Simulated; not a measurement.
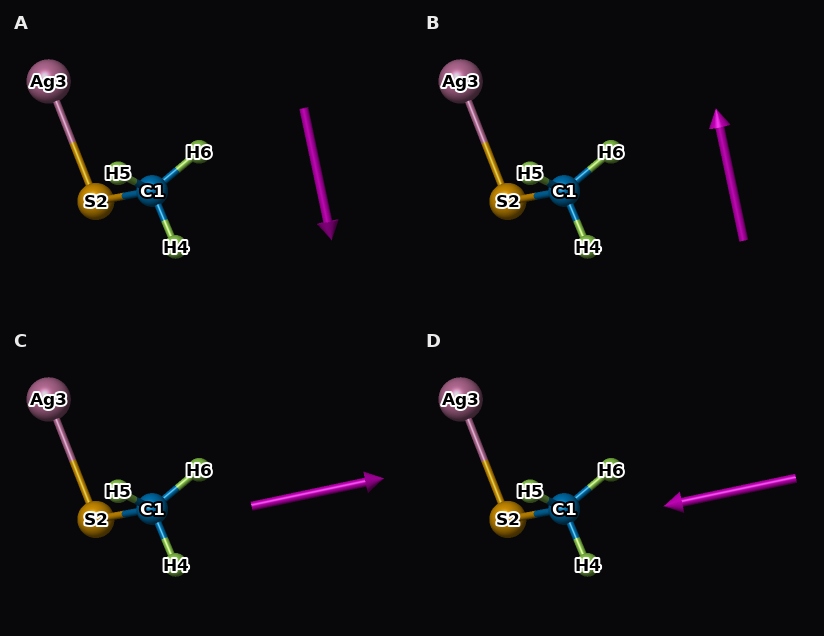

The same molecule four times, each with an arrow. The species is neutral and a spin singlet. The computed structure is the end point of a PBE0-D4/def2-TZVP optimisation. No frequency run is at hand to confirm it as a minimum. Level of theory: RKS PBE0-D4/def2-TZVP, core potentials on Ag.

### Which arrow points along the dipole moment, from the negative to the positive end?

B. The dipole moment is 3.81 D; it points from the side of H4 to the side of Ag3 (the outermost atoms at the two ends).

Timing: the PBE0-D4/def2-TZVP relaxation behind this (6 atoms in its input) took 8 s on 4 threads (processor not recorded). The program was a development build.
